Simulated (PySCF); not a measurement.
# C2H8FGaO: NMR shifts at several levels of theory

Aim: compute the NMR shifts of C2H8FGaO (`C[O+](C)[GaH2-][F]`) at several levels, and see how far they spread and what each costs.

Computed with PySCF 2.14.0, with density-fitted response routines of our own, on a single molecule in the gas phase. Atoms count from 0, in the outputs and in this text.

### Step 1. The molecule as given

13 atoms, charge 0, multiplicity 1; geometry from: GFN2-xTB. The atoms were then displaced at random by about 0.01 Å, so the start is not that level's minimum.

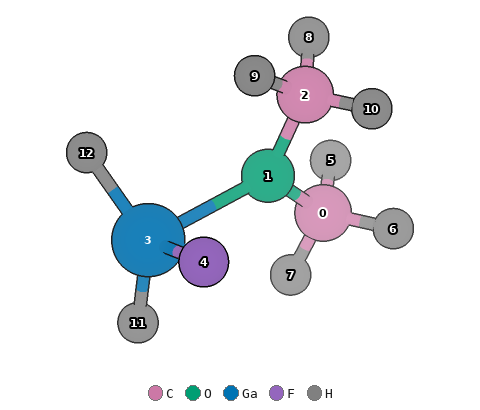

As it starts; carbon pink, oxygen teal, gallium blue, fluorine purple, hydrogen grey, atoms numbered.

### Step 2. Optimising the geometry at PBE0-D3(BJ)/def2-SVP

Job settings and geometry (Å):

```
{"job": {"xc": "PBE0", "basis": "def2-SVP", "d3": "d3bj", "grid": 1, "shake": 0.01, "kind": "geom"}, "charge": 0, "multiplicity": 1}
C     -0.858490    -1.143730    -0.641000
O     -0.176820    -0.102490     0.028760
C     -0.890430     1.128290     0.093100
Ga     1.891910    -0.104750     0.660360
F      2.404240     1.055540    -0.524110
H     -1.805930    -1.356970    -0.110670
H     -1.110150    -0.813240    -1.667320
H     -0.210350    -1.985280    -0.676310
H     -1.803340     1.017080     0.684450
H     -0.213880     1.830250     0.626120
H     -1.098190     1.505690    -0.892510
H      2.214340    -1.568380     0.358360
H      1.662900     0.521080     2.050450
```

Command:

```
$ OMP_NUM_THREADS=1 python probes_run.py task.json out
```

The driver reads the jobs from task.json and runs them one after another.

Standard output:

```text
step   0  E = -2180.00273492  max force = 0.029209
step   1  E = -2180.00561156  max force = 0.015931
step   2  E = -2180.00717740  max force = 0.006326
step   3  E = -2180.00736853  max force = 0.003542
step   4  E = -2180.00748792  max force = 0.001730
step   5  E = -2180.00758911  max force = 0.001966
step   6  E = -2180.00787753  max force = 0.003067
step   7  E = -2180.00807051  max force = 0.004174
step   8  E = -2180.00824258  max force = 0.006094
step   9  E = -2180.00856328  max force = 0.001454
step  10  E = -2180.00871798  max force = 0.001412
step  11  E = -2180.00891690  max force = 0.003196
step  12  E = -2180.00897242  max force = 0.001067
step  13  E = -2180.00900581  max force = 0.000743
step  14  E = -2180.00903476  max force = 0.000278
step  15  E = -2180.00903867  max force = 0.000369
optimisation converged
```

It took 2 min on 1 thread of Arm Neoverse V2, shared host; peak memory 0.55 GiB.

Along the way:

| step | energy from step 0 (eV) | largest force component (eV/Å) |
| --- | --- | --- |
| 0 | 0.0000 | 1.5020 |
| 1 | -0.0783 | 0.8192 |
| 2 | -0.1209 | 0.3253 |
| 3 | -0.1261 | 0.1821 |
| 4 | -0.1293 | 0.0890 |
| 5 | -0.1321 | 0.1011 |
| 6 | -0.1399 | 0.1577 |
| 7 | -0.1452 | 0.2146 |
| 8 | -0.1499 | 0.3134 |
| 9 | -0.1586 | 0.0748 |
| 10 | -0.1628 | 0.0726 |
| 11 | -0.1682 | 0.1643 |
| 12 | -0.1697 | 0.0549 |
| 13 | -0.1706 | 0.0382 |
| 14 | -0.1714 | 0.0143 |
| 15 | -0.1715 | 0.0190 |

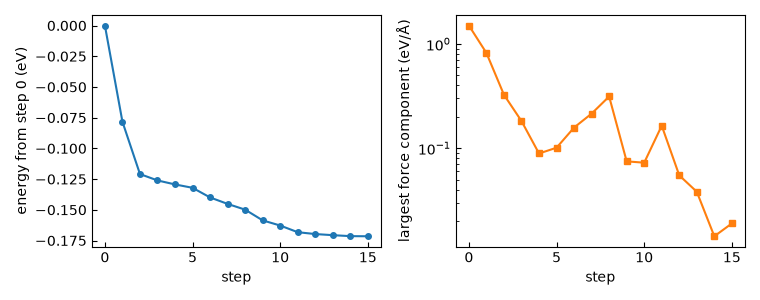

Energy and force, step by step.

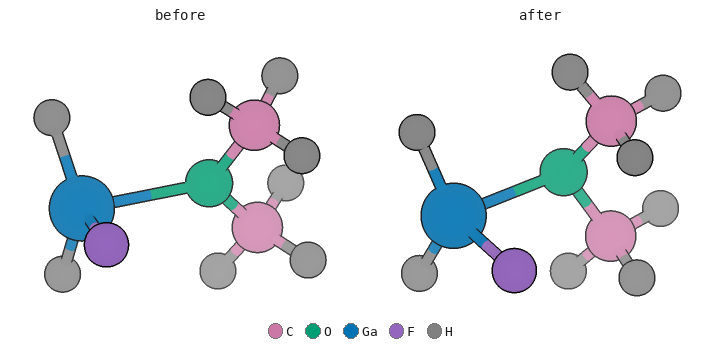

Before and after, at one scale.

Close pairs (by a distance rule), those that changed most:

| bond | before (Å) | after (Å) | change (Å) |
| --- | --- | --- | --- |
| Ga3–F4 | 1.735 | 1.789 | +0.053 |
| O1–Ga3 | 2.163 | 2.112 | -0.051 |
| Ga3–H11 | 1.529 | 1.569 | +0.040 |
| C0–H7 | 1.063 | 1.097 | +0.034 |
| Ga3–H12 | 1.542 | 1.568 | +0.026 |
| C2–H10 | 1.076 | 1.102 | +0.026 |
| C2–H9 | 1.111 | 1.097 | -0.014 |
| C2–H8 | 1.093 | 1.101 | +0.008 |

The next job starts from the end point, and lists it.

| at the end point | value |
| --- | --- |
| rotational constants (GHz, main isotopes) | 4.679, 2.039, 1.998 |
| dipole moment (D) | 4.17 |

### Step 3. NMR shieldings: PBE0/6-31G*

Job settings and geometry (Å):

```
{"job": {"kind": "nmr", "xc": "PBE0", "basis": "6-31G*", "pop": true}, "charge": 0, "multiplicity": 1}
C     -0.707085    -1.120482    -0.625577
O     -0.299040    -0.210287     0.384600
C     -0.966633     1.041142     0.314981
Ga     1.799071    -0.006697     0.521238
F      1.821066     0.772004    -1.089140
H     -1.785199    -1.323574    -0.527204
H     -0.483438    -0.712120    -1.624089
H     -0.141322    -2.047881    -0.475128
H     -2.054492     0.885139     0.387074
H     -0.622989     1.640024     1.167245
H     -0.712345     1.558121    -0.623872
H      2.232496    -1.513572     0.478560
H      1.910046     1.020049     1.701153
```

With the program's defaults for keys left out, this is: GIAO PBE0/6-31G* NMR shielding, non-relativistic, gas phase.

Standard output:

```text
coarse grid: 48032 points
cycle   1  E = -2180.0354291801  dE = -2.935e-01  |g| = 8.484e-01  |ddm| = 3.003e+00
cycle   2  E = -2179.8029189785  dE =  2.325e-01  |g| = 1.473e+00  |ddm| = 1.720e+00
cycle   3  E = -2180.1473700524  dE = -3.445e-01  |g| = 1.318e-01  |ddm| = 1.207e+00
cycle   4  E = -2180.1496367687  dE = -2.267e-03  |g| = 6.368e-02  |ddm| = 1.324e-01
cycle   5  E = -2180.1502201058  dE = -5.833e-04  |g| = 1.356e-02  |ddm| = 4.351e-02
cycle   6  E = -2180.1502505656  dE = -3.046e-05  |g| = 4.477e-03  |ddm| = 1.044e-02
cycle   7  E = -2180.1502534607  dE = -2.895e-06  |g| = 4.460e-04  |ddm| = 2.870e-03
final grid: 101496 points
cycle   8  E = -2180.1502656476  dE = -3.663e-08  |g| = 5.319e-04  |ddm| = 1.139e-03
cycle   9  E = -2180.1502656088  dE =  3.880e-08  |g| = 7.369e-04  |ddm| = 8.840e-04
cycle  10  E = -2180.1502656929  dE = -8.401e-08  |g| = 6.386e-05  |ddm| = 5.206e-04
cycle  11  E = -2180.1502656935  dE = -6.676e-10  |g| = 1.452e-05  |ddm| = 5.214e-05
converged SCF energy = -2180.1502656935

GIAO shielding tensors (ppm)
atom      isotropic    diamagn.    paramagn.     s11        s22        s33       span
  0 C      135.576     247.591    -112.014    105.379    111.567    189.783     84.403
  1 O      320.080     388.421     -68.341    300.951    309.692    349.597     48.646
  2 C      135.834     247.674    -111.841    106.135    111.660    189.705     83.570
  3 Ga    1668.012    2641.587    -973.574   1518.398   1605.056   1880.582    362.184
  4 F      361.029     468.501    -107.471    265.397    372.185    445.506    180.109
  5 H       28.959      29.596      -0.636     25.213     26.672     34.993      9.780
  6 H       28.368      29.497      -1.129     24.066     27.302     33.736      9.670
  7 H       28.115      29.880      -1.765     23.587     26.440     34.318     10.731
  8 H       29.004      29.629      -0.625     25.282     26.738     34.993      9.711
  9 H       28.162      29.865      -1.703     23.730     26.351     34.405     10.675
 10 H       28.294      29.452      -1.159     23.810     27.516     33.555      9.745
 11 H       26.507      28.918      -2.412     19.768     21.740     38.012     18.243
 12 H       26.500      28.891      -2.392     19.783     21.651     38.065     18.282
```

Run time: 11 s. Hardware: 1 thread of Arm Neoverse V2, shared host; peak memory 0.6 GiB.

The references, computed at this level on geometries of the same kind, shield at (ppm): ¹H TMS 31.96, ¹³C TMS 194.1, ¹⁹F CFCl3 198.9, ¹⁷O H2O 324.2, ⁷¹Ga GaH4- 1880. Their shielding less the atom's gives the shift. The references are single molecules in the gas phase, so shifts against H2O, NH3, PH3, H3PO4 or CFCl3 are not on the usual liquid scales and can be off by tens of ppm. Shifts against hydride references such as AlH4− lie on their own scale. Atoms listed in one row are averaged.

| atoms | environment | σ (ppm) | δ (ppm) |
| --- | --- | --- | --- |
| C0, C2 | methyl carbon bonded to O | 135.7 | 58.4 |
| H11, H12 | hydrogen on a Ga bonded to F, O | 26.50 | 5.46 |
| H5, H6, H7, H8, H9, H10 | hydrogen on a methyl carbon bonded to O | 28.48 | 3.48 |
| O1 | donor oxygen of a Lewis adduct | 320.1 | 4.1 |
| Ga3 | Ga bonded to F, O, 2 H | 1668 | 212 |
| F4 | fluorine bonded to Ga | 361.0 | -162.1 |

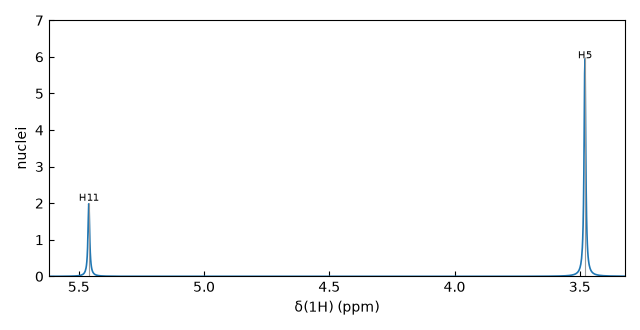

¹H lines at the computed shifts, without couplings. Lines are broadened to a width of 0.01 ppm (Lorentzian).

Charges from the same density, by scheme (e):

| atoms | Mulliken | IAO | Hirshfeld | ESP fit |
| --- | --- | --- | --- | --- |
| C0, C2 | -0.28 | -0.21 | 0.00 | -0.32 |
| O1 | -0.48 | -0.30 | -0.06 | -0.13 |
| Ga3 | 0.27 | 0.67 | 0.34 | 0.48 |
| F4 | -0.48 | -0.57 | -0.34 | -0.38 |

IAO charges:

C0 -0.21; O1 -0.30; C2 -0.21; Ga3 0.67; F4 -0.57; H5 0.15; H6 0.15; H7 0.17; H8 0.14; H9 0.17; H10 0.15; H11 -0.16; H12 -0.16

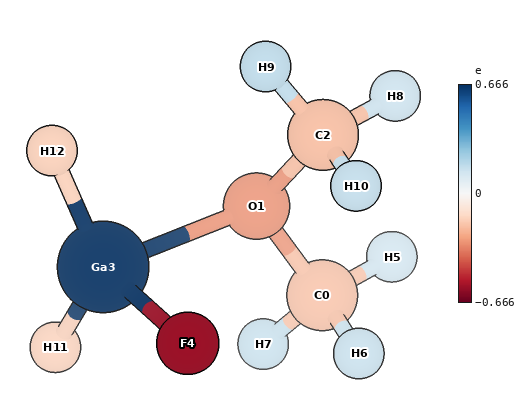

IAO charges, as colours on the atoms.

Mayer bond orders: C0–O1 0.85, O1–C2 0.84, O1–Ga3 0.33, Ga3–F4 0.85.

### Step 4. NMR shieldings: PBE0/def2-SVP

Same as in step 3 but for these lines:

```diff
@@ -1,2 +1,2 @@
-{"job": {"kind": "nmr", "xc": "PBE0", "basis": "6-31G*", "pop": true}, "charge": 0, "multiplicity": 1}
+{"job": {"kind": "nmr", "xc": "PBE0", "basis": "def2-SVP", "pop": true}, "charge": 0, "multiplicity": 1}
 C     -0.707085    -1.120482    -0.625577
```

Level: GIAO PBE0/def2-SVP NMR shielding, non-relativistic, gas phase.

Standard output:

```text
coarse grid: 48032 points
cycle   1  E = -2179.8916420114  dE = -3.348e-01  |g| = 8.204e-01  |ddm| = 3.277e+00
cycle   2  E = -2179.6770390812  dE =  2.146e-01  |g| = 1.412e+00  |ddm| = 1.861e+00
cycle   3  E = -2179.9985063047  dE = -3.215e-01  |g| = 1.258e-01  |ddm| = 1.320e+00
cycle   4  E = -2180.0005898901  dE = -2.084e-03  |g| = 6.020e-02  |ddm| = 1.324e-01
cycle   5  E = -2180.0011167727  dE = -5.269e-04  |g| = 1.272e-02  |ddm| = 4.269e-02
cycle   6  E = -2180.0011432223  dE = -2.645e-05  |g| = 4.393e-03  |ddm| = 1.043e-02
cycle   7  E = -2180.0011460958  dE = -2.873e-06  |g| = 3.621e-04  |ddm| = 2.979e-03
final grid: 101496 points
cycle   8  E = -2180.0011708287  dE = -8.738e-08  |g| = 4.082e-04  |ddm| = 1.212e-03
cycle   9  E = -2180.0011708077  dE =  2.102e-08  |g| = 5.543e-04  |ddm| = 7.257e-04
cycle  10  E = -2180.0011708553  dE = -4.762e-08  |g| = 5.399e-05  |ddm| = 4.437e-04
cycle  11  E = -2180.0011708557  dE = -4.466e-10  |g| = 1.642e-05  |ddm| = 4.766e-05
converged SCF energy = -2180.0011708557

GIAO shielding tensors (ppm)
atom      isotropic    diamagn.    paramagn.     s11        s22        s33       span
  0 C      135.031     245.359    -110.328    103.601    111.125    190.368     86.767
  1 O      327.550     393.392     -65.842    311.271    315.027    356.350     45.079
  2 C      135.285     245.449    -110.164    104.360    111.169    190.327     85.967
  3 Ga    1618.880    2639.178   -1020.298   1445.082   1526.988   1884.572    439.490
  4 F      380.107     472.039     -91.932    285.721    384.685    469.915    184.195
  5 H       28.440      29.747      -1.307     24.690     25.891     34.740     10.050
  6 H       27.808      30.605      -2.797     23.564     26.595     33.264      9.700
  7 H       27.652      30.295      -2.643     23.092     26.008     33.858     10.766
  8 H       28.482      29.797      -1.315     24.747     25.953     34.746      9.999
  9 H       27.695      30.277      -2.583     23.211     25.911     33.962     10.751
 10 H       27.711      30.598      -2.887     23.292     26.796     33.046      9.754
 11 H       26.547      29.166      -2.619     20.019     22.067     37.554     17.535
 12 H       26.546      29.139      -2.593     20.041     21.983     37.613     17.572
```

It took 13 s on 1 thread of Arm Neoverse V2, shared host; peak memory 0.72 GiB.

Key values: δ C0 58.6, O1 15.5, Ga3 201, F4 -165.5, H11 4.80, H5 3.38 ppm (means over like atoms).

### Step 5. Shielding tensors: PBE0/def2-TZVP

Same as in step 4 but for these lines:

```diff
@@ -1,2 +1,2 @@
-{"job": {"kind": "nmr", "xc": "PBE0", "basis": "def2-SVP", "pop": true}, "charge": 0, "multiplicity": 1}
+{"job": {"kind": "nmr", "xc": "PBE0", "basis": "def2-TZVP", "pop": true}, "charge": 0, "multiplicity": 1}
 C     -0.707085    -1.120482    -0.625577
```

Level: GIAO PBE0/def2-TZVP NMR shielding, non-relativistic, gas phase.

Standard output:

```text
coarse grid: 48032 points
cycle   1  E = -2180.4159278656  dE = -2.935e-01  |g| = 1.012e+00  |ddm| = 2.422e+00
cycle   2  E = -2180.1491850914  dE =  2.667e-01  |g| = 1.718e+00  |ddm| = 1.475e+00
cycle   3  E = -2180.5422896341  dE = -3.931e-01  |g| = 1.857e-01  |ddm| = 1.052e+00
cycle   4  E = -2180.5464347704  dE = -4.145e-03  |g| = 6.309e-02  |ddm| = 1.237e-01
cycle   5  E = -2180.5468726789  dE = -4.379e-04  |g| = 1.541e-02  |ddm| = 3.378e-02
cycle   6  E = -2180.5469093656  dE = -3.669e-05  |g| = 6.001e-03  |ddm| = 9.361e-03
cycle   7  E = -2180.5469146769  dE = -5.311e-06  |g| = 6.295e-04  |ddm| = 3.161e-03
final grid: 101496 points
cycle   8  E = -2180.5469313408  dE = -2.256e-07  |g| = 8.244e-04  |ddm| = 2.506e-03
cycle   9  E = -2180.5469312260  dE =  1.147e-07  |g| = 1.231e-03  |ddm| = 1.138e-03
cycle  10  E = -2180.5469314407  dE = -2.147e-07  |g| = 9.768e-05  |ddm| = 6.787e-04
cycle  11  E = -2180.5469314422  dE = -1.439e-09  |g| = 2.697e-05  |ddm| = 5.944e-05
cycle  12  E = -2180.5469314423  dE = -6.912e-11  |g| = 4.807e-06  |ddm| = 1.385e-05
converged SCF energy = -2180.5469314423

GIAO shielding tensors (ppm)
atom      isotropic    diamagn.    paramagn.     s11        s22        s33       span
  0 C      123.909     247.182    -123.273     90.790     97.665    183.271     92.480
  1 O      316.072     383.968     -67.896    297.919    303.152    347.146     49.227
  2 C      124.157     247.306    -123.149     91.703     97.577    183.190     91.487
  3 Ga    1525.412    2641.050   -1115.638   1365.491   1419.776   1790.969    425.478
  4 F      385.612     470.269     -84.658    297.133    379.292    480.409    183.276
  5 H       28.414      29.838      -1.425     24.899     25.952     34.389      9.490
  6 H       27.770      30.256      -2.485     23.618     26.759     32.934      9.316
  7 H       27.666      30.057      -2.391     23.337     26.014     33.646     10.309
  8 H       28.450      29.874      -1.424     24.966     25.995     34.389      9.423
  9 H       27.710      30.072      -2.362     23.471     25.911     33.747     10.276
 10 H       27.669      30.246      -2.577     23.356     26.961     32.690      9.334
 11 H       26.576      28.598      -2.023     20.240     22.186     37.301     17.062
 12 H       26.578      28.578      -2.000     20.262     22.110     37.362     17.101
```

Wall time 32 s (1 thread of Arm Neoverse V2, shared host); peak memory 1 GiB.

Key values: δ C0 62.6, O1 16.5, Ga3 220, F4 -206.8, H11 4.90, H5 3.53 ppm (means over like atoms).

### Step 6. NMR shieldings: PBE0/cc-pVDZ

Same as in step 5 but for these lines:

```diff
@@ -1,2 +1,2 @@
-{"job": {"kind": "nmr", "xc": "PBE0", "basis": "def2-TZVP", "pop": true}, "charge": 0, "multiplicity": 1}
+{"job": {"kind": "nmr", "xc": "PBE0", "basis": "cc-pVDZ", "pop": true}, "charge": 0, "multiplicity": 1}
 C     -0.707085    -1.120482    -0.625577
```

Level: GIAO PBE0/cc-pVDZ NMR shielding, non-relativistic, gas phase.

Standard output:

```text
coarse grid: 48032 points
cycle   1  E = -2180.3166478265  dE = -2.604e-01  |g| = 7.373e-01  |ddm| = 6.046e+00
cycle   2  E = -2180.1167836581  dE =  1.999e-01  |g| = 1.314e+00  |ddm| = 3.172e+00
cycle   3  E = -2180.4145336836  dE = -2.978e-01  |g| = 9.480e-02  |ddm| = 2.059e+00
cycle   4  E = -2180.4155501372  dE = -1.016e-03  |g| = 6.543e-02  |ddm| = 2.066e-01
cycle   5  E = -2180.4163044686  dE = -7.543e-04  |g| = 1.007e-02  |ddm| = 8.165e-02
cycle   6  E = -2180.4163247865  dE = -2.032e-05  |g| = 1.671e-03  |ddm| = 2.085e-02
cycle   7  E = -2180.4163254193  dE = -6.328e-07  |g| = 4.763e-04  |ddm| = 4.697e-03
final grid: 101496 points
cycle   8  E = -2180.4163390423  dE = -9.425e-08  |g| = 4.951e-04  |ddm| = 2.130e-03
cycle   9  E = -2180.4163390282  dE =  1.400e-08  |g| = 5.623e-04  |ddm| = 1.789e-03
cycle  10  E = -2180.4163391002  dE = -7.200e-08  |g| = 8.182e-05  |ddm| = 9.641e-04
cycle  11  E = -2180.4163391014  dE = -1.129e-09  |g| = 9.697e-06  |ddm| = 1.257e-04
cycle  12  E = -2180.4163391014  dE = -1.091e-11  |g| = 1.975e-06  |ddm| = 1.637e-05
converged SCF energy = -2180.4163391014

GIAO shielding tensors (ppm)
atom      isotropic    diamagn.    paramagn.     s11        s22        s33       span
  0 C      137.228     246.393    -109.165    105.047    113.169    193.469     88.422
  1 O      323.484     386.001     -62.517    307.871    309.967    352.614     44.743
  2 C      137.486     246.465    -108.979    105.819    113.217    193.421     87.602
  3 Ga    1685.373    2639.886    -954.514   1560.403   1596.786   1898.928    338.525
  4 F      380.918     471.070     -90.152    281.156    381.172    480.425    199.269
  5 H       28.322      29.900      -1.578     24.633     25.763     34.569      9.936
  6 H       27.677      30.664      -2.987     23.417     26.523     33.091      9.674
  7 H       27.548      30.453      -2.904     23.043     25.862     33.741     10.698
  8 H       28.364      29.952      -1.588     24.697     25.819     34.576      9.879
  9 H       27.593      30.428      -2.836     23.169     25.762     33.847     10.678
 10 H       27.579      30.647      -3.068     23.141     26.723     32.874      9.733
 11 H       26.446      29.198      -2.752     19.884     21.864     37.590     17.706
 12 H       26.445      29.168      -2.723     19.905     21.783     37.647     17.742
```

It took 14 s on 1 thread of Arm Neoverse V2, shared host; peak memory 0.71 GiB.

This run: δ C0 59.4, O1 19.9, Ga3 207, F4 -180.0, H11 4.84, H5 3.44 ppm (means over like atoms).

### Step 7. Shielding tensors: PBE0/cc-pVTZ

Same as in step 6 but for these lines:

```diff
@@ -1,2 +1,2 @@
-{"job": {"kind": "nmr", "xc": "PBE0", "basis": "cc-pVDZ", "pop": true}, "charge": 0, "multiplicity": 1}
+{"job": {"kind": "nmr", "xc": "PBE0", "basis": "cc-pVTZ", "pop": true}, "charge": 0, "multiplicity": 1}
 C     -0.707085    -1.120482    -0.625577
```

Method: GIAO PBE0/cc-pVTZ NMR shielding, non-relativistic, gas phase.

Standard output:

```text
coarse grid: 48032 points
cycle   1  E = -2180.4587561990  dE = -2.987e-01  |g| = 8.540e-01  |ddm| = 8.581e+00
cycle   2  E = -2180.2286835936  dE =  2.301e-01  |g| = 1.496e+00  |ddm| = 7.217e+00
cycle   3  E = -2180.5695817503  dE = -3.409e-01  |g| = 1.471e-01  |ddm| = 4.633e+00
cycle   4  E = -2180.5722571293  dE = -2.675e-03  |g| = 5.992e-02  |ddm| = 6.048e-01
cycle   5  E = -2180.5727126957  dE = -4.556e-04  |g| = 2.093e-02  |ddm| = 1.386e-01
cycle   6  E = -2180.5727821522  dE = -6.946e-05  |g| = 4.190e-03  |ddm| = 5.861e-02
cycle   7  E = -2180.5727848693  dE = -2.717e-06  |g| = 5.299e-04  |ddm| = 1.772e-02
final grid: 101496 points
cycle   8  E = -2180.5727818702  dE = -2.414e-07  |g| = 6.243e-04  |ddm| = 5.720e-03
cycle   9  E = -2180.5727818129  dE =  5.730e-08  |g| = 9.048e-04  |ddm| = 3.334e-03
cycle  10  E = -2180.5727819292  dE = -1.163e-07  |g| = 1.004e-04  |ddm| = 1.669e-03
cycle  11  E = -2180.5727819307  dE = -1.552e-09  |g| = 1.796e-05  |ddm| = 4.346e-04
cycle  12  E = -2180.5727819308  dE = -3.547e-11  |g| = 5.241e-06  |ddm| = 9.552e-05
converged SCF energy = -2180.5727819308

GIAO shielding tensors (ppm)
atom      isotropic    diamagn.    paramagn.     s11        s22        s33       span
  0 C      125.279     243.266    -117.986     92.478     99.636    183.724     91.245
  1 O      317.968     380.354     -62.386    299.927    306.060    347.916     47.989
  2 C      125.544     243.346    -117.802     93.393     99.596    183.642     90.248
  3 Ga    1585.038    2638.335   -1053.297   1437.674   1488.068   1829.373    391.699
  4 F      379.882     466.300     -86.418    291.148    381.031    467.467    176.319
  5 H       28.216      29.693      -1.477     24.667     25.704     34.278      9.611
  6 H       27.556      29.964      -2.408     23.365     26.568     32.737      9.371
  7 H       27.433      29.962      -2.529     23.053     25.774     33.472     10.419
  8 H       28.254      29.719      -1.465     24.734     25.751     34.276      9.542
  9 H       27.482      29.961      -2.480     23.195     25.670     33.581     10.386
 10 H       27.455      29.958      -2.502     23.098     26.777     32.491      9.393
 11 H       26.534      28.706      -2.173     20.211     22.070     37.320     17.109
 12 H       26.535      28.683      -2.148     20.234     21.991     37.381     17.147
```

It took 47 s on 1 thread of Arm Neoverse V2, shared host; peak memory 1.1 GiB.

This run: δ C0 61.9, O1 16.9, Ga3 217, F4 -197.3, H11 4.76, H5 3.56 ppm (means over like atoms).

(Continued in part 2 of 2.)
